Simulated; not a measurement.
# CH₁₂N₂Si: geometry relaxation (part 5 of 5)

CH₁₂N₂Si; RKS PBE0-D4/def2-TZVP. The geometry is a transition state displaced along its imaginary mode. The reaction was set up to form Si1–N7, H6–N9 and C2–H8 and to break Si1–C2, H6–N7 and H8–N9 (atoms counted from 1 in the order of the input); sticks are drawn by distance alone.

Geometry of the input (Å):
```
Si -0.5113  0.1615  -0.9927
C  1.3287  -0.4864  -0.9573
H  -0.9544  0.2873  -2.4288
H  0.0159  1.6326  -0.8342
H  -1.0210  -1.3089  -0.7720
H  -0.5526  0.2234  1.4341
N  -1.7282  0.6196  0.3546
H  0.8462  -0.2829  0.8397
N  0.5232  -0.1553  1.6514
H  1.5765  -1.5190  -0.6410
H  1.3400  -0.5112  -2.0457
H  2.1744  0.1715  -0.6742
H  -2.5713  0.0416  0.3770
H  -2.0222  1.5992  0.3457
H  0.5010  -1.0210  2.1846
H  1.0549  0.5483  2.1588
```

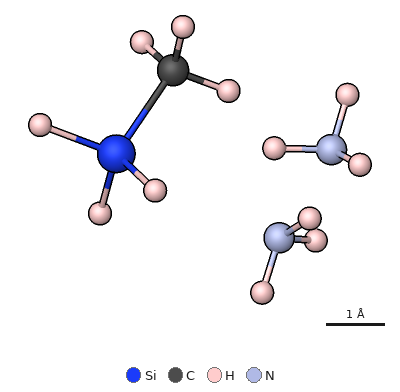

Fig. 1: The geometry at step 86 of the log (ball-and-stick view, seen at a tilt).

## Trajectory as extended XYZ, continued
```
16
Properties=species:S:1:pos:R:3:forces:R:3 step=84 energy=-12084.38662
Si   -0.0031    0.5776   -1.8156   -0.0003   0.0015   0.0010
C     0.7328   -1.0847   -1.3814    0.0003   0.0012  -0.0002
H     0.7578    1.1605   -2.9622    0.0002  -0.0008  -0.0005
H     0.1284    1.5530   -0.6971    0.0002  -0.0007   0.0000
H    -1.4250    0.4899   -2.2301    0.0003  -0.0007  -0.0003
H    -1.0722   -0.0290    1.4888    0.0004   0.0022   0.0002
N    -1.7852   -0.2437    0.7924   -0.0011  -0.0007  -0.0005
H     1.1233    1.0142    1.3614   -0.0001   0.0022  -0.0045
N     0.9234    0.5080    2.2165   -0.0056   0.0019   0.0022
H     0.1779   -1.5184   -0.5491    0.0000   0.0001  -0.0002
H     0.6768   -1.7635   -2.2356    0.0000   0.0001   0.0002
H     1.7849   -0.9849   -1.1027   -0.0010  -0.0003   0.0001
H    -2.3157   -1.0393    1.1255    0.0000  -0.0010   0.0004
H    -2.4238    0.5413    0.7568    0.0016   0.0000   0.0001
H     1.5455   -0.2905    2.2416    0.0044  -0.0050   0.0003
H     1.1741    1.1097    2.9910    0.0005   0.0001   0.0018
16
Properties=species:S:1:pos:R:3:forces:R:3 step=86 energy=-12084.38663
Si   -0.0018    0.5775   -1.8158    0.0000  -0.0008  -0.0002
C     0.7324   -1.0853   -1.3808    0.0003   0.0007   0.0001
H     0.7602    1.1598   -2.9619   -0.0001   0.0001   0.0002
H     0.1290    1.5526   -0.6970    0.0000   0.0002  -0.0002
H    -1.4235    0.4902   -2.2312    0.0001   0.0000   0.0000
H    -1.0720   -0.0269    1.4887   -0.0013  -0.0007   0.0000
N    -1.7853   -0.2450    0.7935   -0.0003   0.0004   0.0004
H     1.1184    1.0239    1.3646    0.0001  -0.0004   0.0010
N     0.9226    0.5091    2.2157    0.0001  -0.0008  -0.0025
H     0.1756   -1.5188   -0.5497   -0.0001   0.0001   0.0000
H     0.6776   -1.7638   -2.2354    0.0001   0.0000   0.0001
H     1.7840   -0.9862   -1.1002   -0.0003  -0.0002   0.0001
H    -2.3150   -1.0395    1.1303    0.0010   0.0000   0.0002
H    -2.4243    0.5395    0.7549    0.0005   0.0003  -0.0002
H     1.5448   -0.2898    2.2294   -0.0006   0.0010   0.0002
H     1.1772    1.1028    2.9951    0.0006   0.0001   0.0009
```

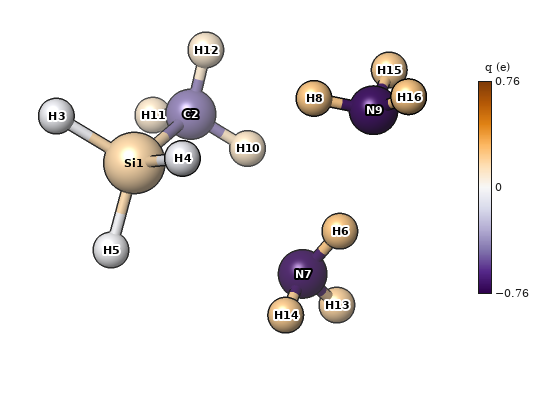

Fig. 2: Mulliken charges, as the colour of each atom (ball-and-stick view, seen at a tilt; atoms are numbered from 1 in the order of the input). By element: Si +0.19, C −0.48, H −0.06 to +0.27 and N −0.72 to −0.71 e.

## Summary

```tsv
quantity	value
outcome	converged
total energy	−12084.3867 eV
mean-field energy	−12084.1823 eV
dispersion energy	−0.2044 eV
SCF solution under orbital rotations	stable
largest force (length of the vector) at the end	0.003 eV/Å
dipole moment	2.46 D
wall time	2.1 min (CPU time 14 min)
peak memory	0.54 GiB
```

Hardware used: 8 threads of Arm Neoverse V2. The host was shared with other jobs. The program was a development build.
